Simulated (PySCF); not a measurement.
# Excited-state calculation, with input and output: C$_{2}$H$_{5}$NO

- system: C$_{2}$H$_{5}$NO (acetamide), SMILES CC(N)=O
- method: TDDFT PBE0/def2-SVPD, vertical, gas phase, core orbitals frozen in the response (PySCF 2.14.0)

The geometry comes from this level: GFN2-xTB, MD frame at 250 fs, 400 K. It belongs to a series of runs on one base structure; here: MD frame at 250 fs, 400 K.

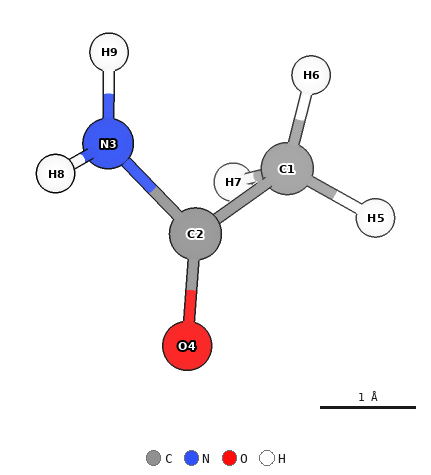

*The structure as given in the input (ball-and-stick view, seen at a tilt; atoms are numbered from 1 in the order of the input).*

Results in brief

```csv
quantity,value
outcome,converged
total energy,−208.823581 hartree
HOMO,−7.63 eV
LUMO,0.38 eV
dipole moment,3.54 D
mean polarisability,37.35 a.u.
lowest excitation,5.80 eV
hardware,"1 CPU thread, shared host"
wall time,21 s
peak memory,0.55 GiB
```

The input
```
{"job": {"kind": "uv", "xc": "PBE0", "basis": "def2-SVPD", "nstates": 5, "ntriplets": 0}, "charge": 0, "multiplicity": 1}
C     -0.902100    -0.404900     0.473900
C      0.333400     0.107300    -0.313800
N      1.496200    -0.662300     0.015300
O      0.256000     0.879600    -1.210900
H     -1.674000     0.328600     0.597200
H     -0.676100    -0.756500     1.436100
H     -1.252000    -1.109000    -0.235400
H      2.302500    -0.356400    -0.344900
H      1.499200    -1.396900     0.672100
```

The first line tells a small driver script what to run in PySCF; the rest is the geometry in Å.

Launch command:
```bash
OMP_NUM_THREADS=1 python <driver script> task.json out
```

Log
```
coarse grid: 7424 points
cycle   1  E = -208.6655589928  dE =  5.551e-01  |g| = 7.804e-01  |ddm| = 3.762e+00
cycle   2  E = -208.3050201927  dE =  3.605e-01  |g| = 1.568e+00  |ddm| = 2.331e+00
cycle   3  E = -208.7835381390  dE = -4.785e-01  |g| = 1.879e-01  |ddm| = 1.662e+00
cycle   4  E = -208.7907321682  dE = -7.194e-03  |g| = 5.771e-02  |ddm| = 2.698e-01
cycle   5  E = -208.7913604727  dE = -6.283e-04  |g| = 1.775e-02  |ddm| = 8.251e-02
cycle   6  E = -208.7914360421  dE = -7.557e-05  |g| = 2.660e-03  |ddm| = 2.276e-02
cycle   7  E = -208.7914375350  dE = -1.493e-06  |g| = 6.598e-04  |ddm| = 4.097e-03
final grid: 71480 points
cycle   8  E = -208.8235570294  dE = -8.666e-06  |g| = 1.098e-02  |ddm| = 6.421e-02
cycle   9  E = -208.8234949694  dE =  6.206e-05  |g| = 2.097e-02  |ddm| = 2.753e-02
cycle  10  E = -208.8235804444  dE = -8.547e-05  |g| = 1.542e-03  |ddm| = 1.789e-02
cycle  11  E = -208.8235809868  dE = -5.424e-07  |g| = 1.173e-04  |ddm| = 1.887e-03
cycle  12  E = -208.8235809899  dE = -3.051e-09  |g| = 5.292e-05  |ddm| = 2.579e-04
cycle  13  E = -208.8235809905  dE = -5.767e-10  |g| = 1.657e-05  |ddm| = 9.848e-05
```

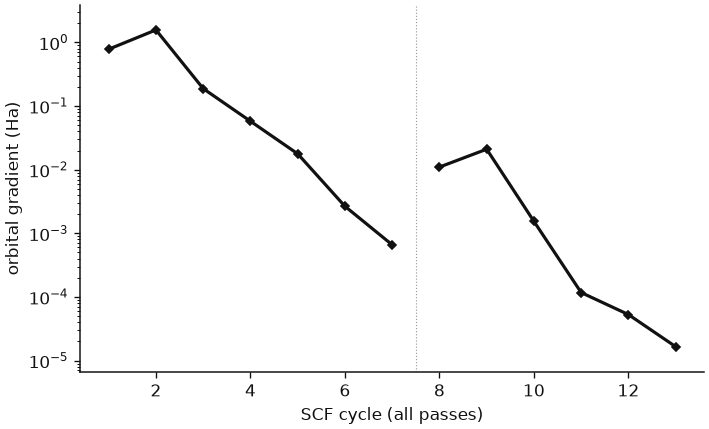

*Convergence of the self-consistent field: orbital gradient against the SCF cycle. The dotted line marks the change from a coarse to the final integration grid.*

The first 7 cycles use a coarse grid, the final grid takes over at cycle 8, and the field converges after 13 cycles in all.

```
converged SCF energy = -208.8235809905

Static polarisability (au): isotropic 37.354, principal 28.720 40.177 43.167

Singlet excitations
state   eV       nm        f      main configurations
  1   5.7966    213.9   0.00274   H->L 0.77, H->L+1 0.21
  2   7.0800    175.1   0.02112   H->L+1 0.70, H->L 0.19, H-1->L 0.09
  3   7.2121    171.9   0.04277   H-1->L 0.63, H-1->L+1 0.26
  4   7.5771    163.6   0.13745   H-1->L+1 0.66, H-1->L 0.20
  5   8.3547    148.4   0.03454   H->L+2 0.84
```

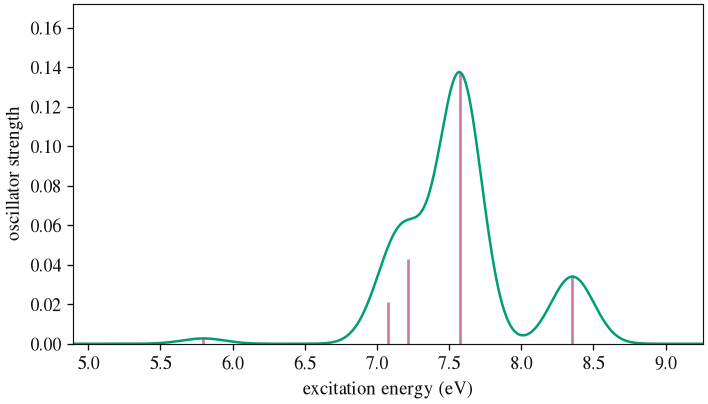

*Computed excitations as sticks (degenerate states added up, dark ones marked on the axis), with a Gaussian envelope of 0.35 eV full width at half maximum, scaled to the tallest.*

Of the 5 states the lowest lies at 5.80 eV (f = 0.003); the strongest line is at 7.58 eV, or 164 nm (f = 0.137).

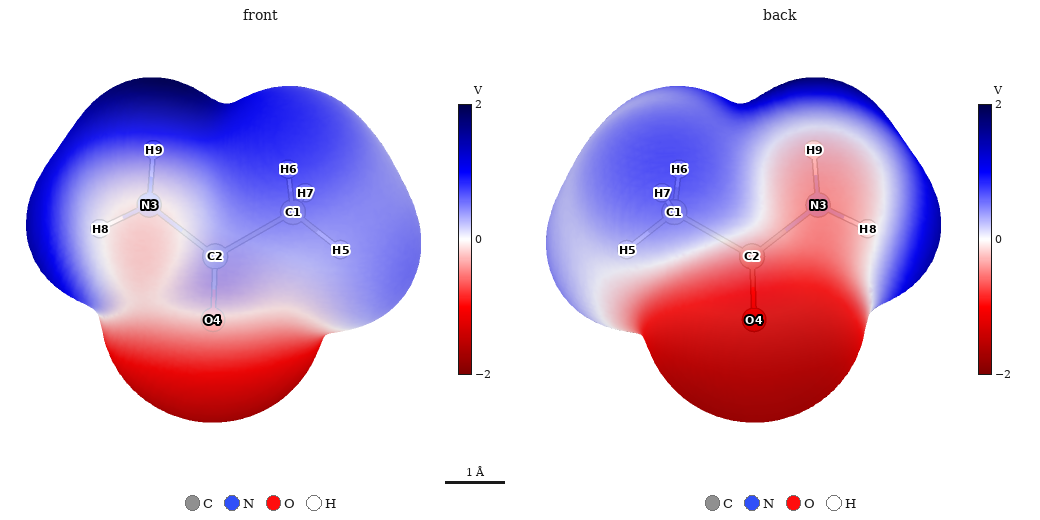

*The molecular electrostatic potential painted on the density surface at 0.001 e/bohr³, seen at a tilt and from behind; red is negative and blue positive.*

Its dipole moment is 3.54 D.

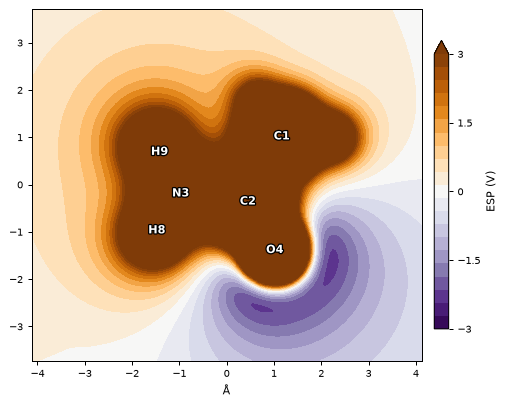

*Electrostatic potential on the plane of atoms C1, C2 and N3.*

Hardware used: one thread of Intel Xeon at 2.5 GHz. The machine was shared with other jobs.
